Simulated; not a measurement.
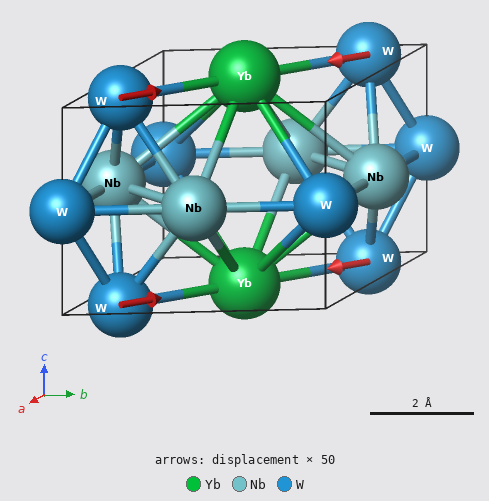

This is a relaxation of a crystal of YbNb$_{2}$W$_{3}$ (a generated structure, set up in Cmmm) (coarse preliminary run). The starting structure is drawn; red arrows show the displacements (the part carried along by the change of the cell is left out), magnified 50 times.

Style: ball-and-stick. Shown: the cell of the calculation, slightly off an axis.

The calculation used DFT PBE, scalar-relativistic, plane waves, PAW. Set-up: plane-wave cutoff 420 eV; k-point mesh 4 × 4 × 4; occupations gaussian; smearing width 0.1 eV; no spin polarisation; cell and atoms relaxed; force threshold 0.04 eV/Å; at most 70 steps.

Question: What happened in the run?

Answer: After 5 accepted moves (6 points after the start) the energy has fallen by 2.918 eV per cell of the calculation. Largest force component: 1.2 eV/Å at the start, 0.0021 eV/Å at the end. Pressure: 49.04 GPa at the start and 0.03 GPa at the end. The SCF was repeated once at an unchanged geometry on a basis and grid sized afresh for the cell, which shifted the energy by 7.3 meV per cell of the calculation at most. The largest moves relative to the cell, 0.020 Å, are those of W atoms. Nb and Yb stay in place. The drawn cell changes as follows: a = b 5.178 → 5.615 Å (+8.4 %), c 4.167 → 4.372 Å (+4.9 %), γ 118.3° → 118.8°; the volume changes by +22.8 %. Near-neighbour distances that change, for instance: W–W 2.848 → 3.136 Å, W–Yb 3.012 → 3.261 Å, Nb–Yb 3.323 → 3.558 Å, W–W 3.098 → 3.325 Å. The space group stays Cmmm (No. 65). Cost: 37 s on 1 thread of AMD EPYC 9R14 (Zen 4) (shared host), peak memory 0.55 GiB.

Limits of the set-up: the k-point mesh may be coarse for a cell with partly filled bands; 4f states are treated without a Hubbard U.
